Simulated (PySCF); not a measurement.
**C7H8BN: geometry relaxation**

- system: C7H8BN
- method: PBE/6-31G* geometry optimisation, gas phase (PySCF 2.14.0)

It belongs to a series of runs on one base structure; here: constitutional isomer.

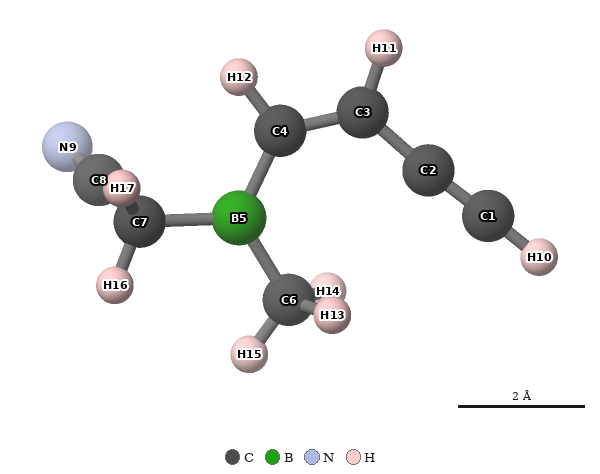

**Figure 1.** The structure as given in the input (ball-and-stick view, seen at a tilt; atoms are numbered from 1 in the order of the input).

Input
```
{"job": {"xc": "PBE", "basis": "6-31G*", "grid": 1, "kind": "geom"}, "charge": 0, "multiplicity": 1}
C      3.247905    -0.926776    -0.205827
C      2.494495     0.008746    -0.137527
C      1.693906     1.160657    -0.069909
C      0.354531     1.183799     0.073658
B     -0.607545    -0.019694     0.190498
C     -0.168147    -1.509330    -0.049074
C     -2.128317     0.320831     0.566605
C     -2.739384     0.990775    -0.547113
N     -3.212976     1.520038    -1.444598
H      3.880782    -1.761727    -0.265290
H      2.259216     2.086058    -0.133768
H     -0.082494     2.177722     0.114024
H      0.544950    -1.818356     0.715349
H      0.358930    -1.622347    -0.995235
H     -0.990983    -2.220722    -0.037741
H     -2.729662    -0.561417     0.796428
H     -2.182206     1.003773     1.419611
```

The first line tells a small driver script what to run in PySCF; the rest is the geometry in Å.

Run on 1 CPU thread, shared host.

Launched with:
```bash
OMP_NUM_THREADS=1 python <driver script> task.json out
```

The program's output
```
step   0  E = -350.58109310  max force = 0.059408
step   1  E = -350.58723545  max force = 0.003186
step   2  E = -350.58725517  max force = 0.001016
step   3  E = -350.58724238  max force = 0.004086
step   4  E = -350.58729226  max force = 0.000746
step   5  E = -350.58729377  max force = 0.000745
step   6  E = -350.58729895  max force = 0.000243
optimisation converged
```

Trajectory as extended XYZ (Å, eV, eV/Å), 7 frames, from step=0 to step=6
```
17
Properties=species:S:1:pos:R:3:forces:R:3 step=0 energy=-9539.79746
C     3.2479   -0.9268   -0.2058    0.8124  -0.9069  -0.0605
C     2.4945    0.0088   -0.1375   -0.9012   1.2298   0.0538
C     1.6939    1.1607   -0.0699    0.5804  -0.1383  -0.0449
C     0.3545    1.1838    0.0737   -0.8976   0.0198   0.0510
B    -0.6076   -0.0197    0.1905    0.1139  -0.3322  -0.0055
C    -0.1681   -1.5093   -0.0491   -0.3975   0.3626   0.0260
C    -2.1283    0.3208    0.5666    0.1854  -0.1673   0.1661
C    -2.7394    0.9908   -0.5471    1.1962  -1.3396   2.3128
N    -3.2130    1.5200   -1.4446   -1.5577   1.7800  -3.0549
H     3.8808   -1.7617   -0.2653    0.6212  -0.8206  -0.0633
H     2.2592    2.0861   -0.1338    0.1616   0.4961  -0.0108
H    -0.0825    2.1777    0.1140   -0.1517   0.4802   0.0291
H     0.5450   -1.8184    0.7154    0.4165  -0.1398   0.3716
H     0.3589   -1.6223   -0.9952    0.3451  -0.0416  -0.4362
H    -0.9910   -2.2207   -0.0377   -0.4444  -0.3061   0.0329
H    -2.7297   -0.5614    0.7964   -0.1219  -0.3768   0.1955
H    -2.1822    1.0038    1.4196    0.0393   0.2005   0.4373
17
Properties=species:S:1:pos:R:3:forces:R:3 step=1 energy=-9539.96460
C     3.4098   -0.9964   -0.5002    0.1529  -0.1570  -0.0185
C     2.6333   -0.0543   -0.4282   -0.0991   0.0531   0.0196
C     1.8032    1.0886   -0.3455    0.0385   0.1118  -0.0224
C     0.4439    1.1148   -0.1888   -0.0346   0.0017  -0.0038
B    -0.5212   -0.0952   -0.0392   -0.0476  -0.0002   0.0103
C    -0.1182   -1.5960   -0.2736    0.0482  -0.0352  -0.0398
C    -2.0385    0.2700    0.3895    0.0447  -0.0588   0.1145
C    -2.6754    0.9541   -0.7250   -0.0087  -0.0293   0.0746
N    -3.1553    1.4974   -1.6483   -0.0623   0.0905  -0.1638
H     4.0673   -1.8447   -0.5686   -0.0209   0.0366  -0.0013
H     2.3468    2.0449   -0.4092   -0.0078  -0.0260   0.0036
H     0.0177    2.1283   -0.1421    0.0033  -0.0009   0.0071
H     0.6032   -1.9162    0.5053   -0.0090   0.0079   0.0078
H     0.4335   -1.7295   -1.2226    0.0033   0.0005   0.0126
H    -0.9677   -2.2988   -0.2569   -0.0167   0.0059   0.0099
H    -2.6304   -0.6240    0.6543   -0.0015  -0.0026  -0.0050
H    -2.0477    0.9481    1.2658    0.0173   0.0021  -0.0054
17
Properties=species:S:1:pos:R:3:forces:R:3 step=2 energy=-9539.96513
C     3.4433   -0.9787   -0.5114    0.0059   0.0049  -0.0031
C     2.6494   -0.0493   -0.4354   -0.0523  -0.0363   0.0066
C     1.8042    1.0845   -0.3498    0.0118   0.0106  -0.0022
C     0.4439    1.1008   -0.1898   -0.0101   0.0277   0.0005
B    -0.5295   -0.1038   -0.0380    0.0166  -0.0145  -0.0098
C    -0.1336   -1.6079   -0.2705    0.0222  -0.0043  -0.0221
C    -2.0439    0.2723    0.3937    0.0260  -0.0165   0.0307
C    -2.6787    0.9628   -0.7225   -0.0171  -0.0010   0.0204
N    -3.1524    1.5105   -1.6483   -0.0016   0.0113  -0.0275
H     4.1159   -1.8134   -0.5837    0.0019   0.0010  -0.0020
H     2.3390    2.0451   -0.4104   -0.0029  -0.0031  -0.0045
H     0.0181    2.1142   -0.1394   -0.0071   0.0075   0.0028
H     0.5829   -1.9294    0.5124   -0.0030   0.0050   0.0130
H     0.4203   -1.7474   -1.2171    0.0028   0.0030   0.0052
H    -0.9887   -2.3042   -0.2525    0.0021  -0.0005   0.0018
H    -2.6426   -0.6167    0.6603    0.0000   0.0030  -0.0055
H    -2.0434    0.9518    1.2689    0.0048   0.0024  -0.0043
17
Properties=species:S:1:pos:R:3:forces:R:3 step=3 energy=-9539.96479
C     3.4035   -1.0009   -0.5188   -0.1408   0.2101   0.0122
C     2.6208   -0.0594   -0.4407    0.1288  -0.0775  -0.0257
C     1.7982    1.0933   -0.3554   -0.0591  -0.1162   0.0274
C     0.4375    1.1180   -0.1906    0.0255   0.0213  -0.0006
B    -0.5256   -0.0959   -0.0382    0.0373  -0.0043  -0.0260
C    -0.1033   -1.5939   -0.2730   -0.0588   0.0164   0.0113
C    -2.0427    0.2632    0.4000   -0.0070   0.0300  -0.0776
C    -2.6892    0.9529   -0.7156   -0.0233   0.0319  -0.0532
N    -3.1656    1.4991   -1.6432    0.0735  -0.0860   0.1457
H     4.0654   -1.8423   -0.5931    0.0246  -0.0439  -0.0033
H     2.3463    2.0452   -0.4155    0.0089   0.0135  -0.0085
H     0.0112    2.1309   -0.1341    0.0046   0.0027  -0.0065
H     0.6125   -1.9021    0.5157   -0.0051  -0.0030   0.0066
H     0.4583   -1.7247   -1.2159   -0.0057  -0.0014   0.0074
H    -0.9489   -2.3022   -0.2571    0.0085  -0.0025  -0.0066
H    -2.6325   -0.6317    0.6664   -0.0016   0.0085  -0.0025
H    -2.0417    0.9419    1.2755   -0.0103   0.0003  -0.0001
17
Properties=species:S:1:pos:R:3:forces:R:3 step=4 energy=-9539.96614
C     3.4228   -0.9860   -0.5227   -0.0142   0.0375  -0.0003
C     2.6321   -0.0537   -0.4424   -0.0115  -0.0242  -0.0008
C     1.7972    1.0880   -0.3534    0.0046   0.0174  -0.0046
C     0.4374    1.1132   -0.1896    0.0170  -0.0384  -0.0073
B    -0.5254   -0.1001   -0.0381   -0.0152   0.0109  -0.0019
C    -0.1181   -1.6016   -0.2700    0.0055   0.0104  -0.0079
C    -2.0403    0.2654    0.3989   -0.0087   0.0031  -0.0071
C    -2.6821    0.9557   -0.7153   -0.0095   0.0067  -0.0063
N    -3.1567    1.5028   -1.6417    0.0163  -0.0174   0.0270
H     4.0925   -1.8225   -0.5988    0.0020  -0.0063  -0.0015
H     2.3396    2.0437   -0.4158    0.0085   0.0082  -0.0009
H     0.0111    2.1263   -0.1354    0.0065  -0.0072  -0.0015
H     0.5951   -1.9160    0.5188   -0.0027  -0.0014   0.0065
H     0.4421   -1.7386   -1.2129    0.0034  -0.0031   0.0041
H    -0.9691   -2.3031   -0.2543    0.0021   0.0029  -0.0019
H    -2.6342   -0.6267    0.6649   -0.0027   0.0018   0.0016
H    -2.0394    0.9444    1.2743   -0.0015  -0.0010   0.0027
17
Properties=species:S:1:pos:R:3:forces:R:3 step=5 energy=-9539.96618
C     3.4246   -0.9799   -0.5291    0.0296  -0.0217  -0.0050
C     2.6328   -0.0493   -0.4475   -0.0040   0.0087   0.0008
C     1.7979    1.0915   -0.3569   -0.0048  -0.0191  -0.0036
C     0.4387    1.1085   -0.1906   -0.0149   0.0383  -0.0032
B    -0.5263   -0.1025   -0.0373    0.0108  -0.0055   0.0005
C    -0.1191   -1.6037   -0.2687    0.0016  -0.0012  -0.0101
C    -2.0405    0.2640    0.4019    0.0068  -0.0016   0.0117
C    -2.6822    0.9552   -0.7105   -0.0015  -0.0007   0.0054
N    -3.1563    1.5031   -1.6361   -0.0053   0.0057  -0.0118
H     4.0949   -1.8162   -0.6060   -0.0073   0.0041  -0.0008
H     2.3379    2.0490   -0.4197   -0.0071  -0.0053  -0.0011
H     0.0111    2.1208   -0.1362   -0.0094   0.0055   0.0021
H     0.5913   -1.9184    0.5227   -0.0028   0.0006   0.0060
H     0.4438   -1.7414   -1.2097    0.0047  -0.0009   0.0040
H    -0.9704   -2.3047   -0.2553   -0.0005  -0.0023  -0.0009
H    -2.6354   -0.6274    0.6681    0.0021  -0.0025   0.0023
H    -2.0386    0.9425    1.2777    0.0020  -0.0021   0.0037
17
Properties=species:S:1:pos:R:3:forces:R:3 step=6 energy=-9539.96632
C     3.4247   -0.9804   -0.5315    0.0125  -0.0017  -0.0030
C     2.6316   -0.0507   -0.4494   -0.0077  -0.0006   0.0005
C     1.7963    1.0900   -0.3583    0.0012  -0.0018  -0.0031
C     0.4371    1.1104   -0.1910   -0.0063   0.0110  -0.0046
B    -0.5266   -0.1016   -0.0370    0.0057  -0.0019  -0.0011
C    -0.1170   -1.6021   -0.2689   -0.0023  -0.0006  -0.0059
C    -2.0409    0.2631    0.4037    0.0038  -0.0003   0.0067
C    -2.6841    0.9541   -0.7083   -0.0004   0.0001   0.0024
N    -3.1588    1.5018   -1.6339   -0.0017   0.0005  -0.0020
H     4.0955   -1.8162   -0.6088   -0.0038   0.0005  -0.0011
H     2.3371    2.0469   -0.4216   -0.0021  -0.0006  -0.0016
H     0.0100    2.1230   -0.1362   -0.0019   0.0018   0.0008
H     0.5933   -1.9156    0.5231   -0.0036  -0.0004   0.0050
H     0.4467   -1.7392   -1.2095    0.0040  -0.0005   0.0037
H    -0.9673   -2.3044   -0.2557    0.0000  -0.0018  -0.0014
H    -2.6346   -0.6291    0.6700    0.0015  -0.0016   0.0018
H    -2.0387    0.9412    1.2797    0.0011  -0.0020   0.0029
```

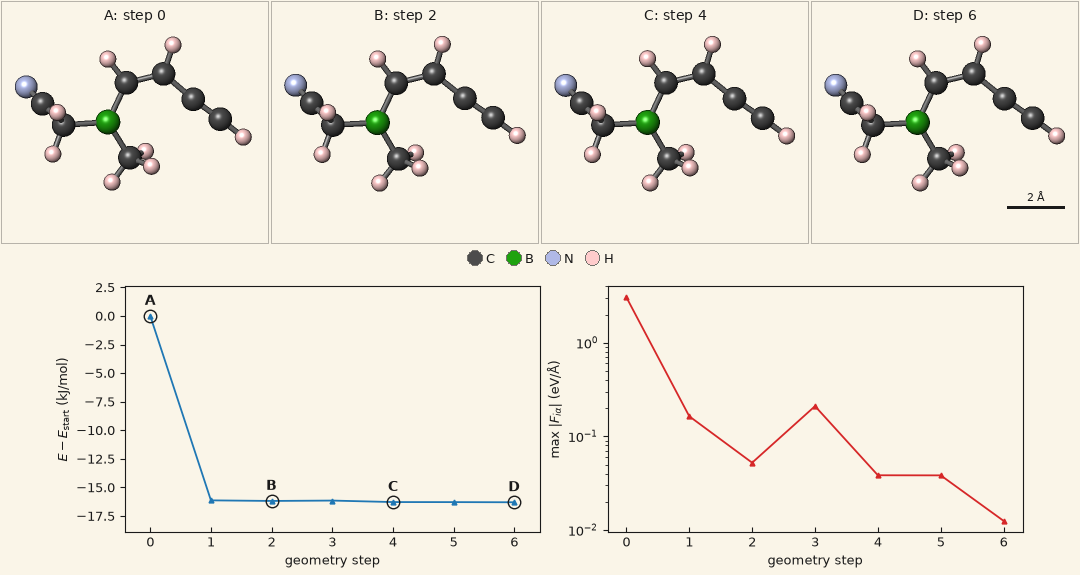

**Figure 2.** Frames of the relaxation (ball-and-stick view, seen at a tilt) above the curves, on which the letters mark them (steps are counted from 0).

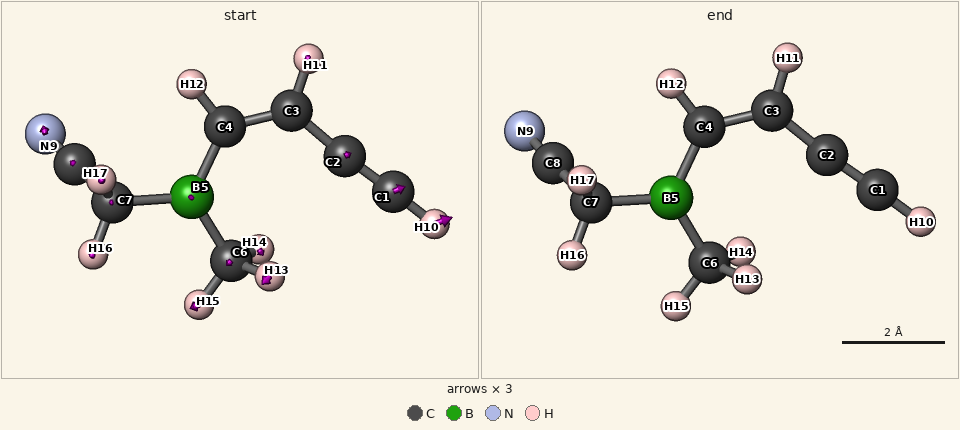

**Figure 3.** Before (left) and after (right) the relaxation, at one scale (ball-and-stick view, seen at a tilt). The pink arrows give the displacements, magnified 3 times. The largest move after the best rigid fit is that of H10, 0.13 Å. Largest moves by element: H 0.13 Å, C 0.09 Å, N 0.06 Å, B 0.03 Å. Among the contacts that change: C8–N9 1.145 → 1.176 Å, C1–H10 1.049 → 1.074 Å, C7–C8 1.436 → 1.459 Å, C3–C4 1.347 → 1.370 Å. After 6 geometry steps the energy has fallen by 16.3 kJ/mol. Largest force component: 3.1 eV/Å at the start, 0.013 eV/Å at the end. (Atoms are counted from 1 in the order of the input.)

Results in brief

- outcome: converged
- total energy: −350.587299 hartree
- dipole moment: 4.71 D
- point group: C1
- wall time: 98 s
- peak memory: 0.56 GiB

Hardware used: one thread of Arm Neoverse V1. The machine was shared with other jobs.
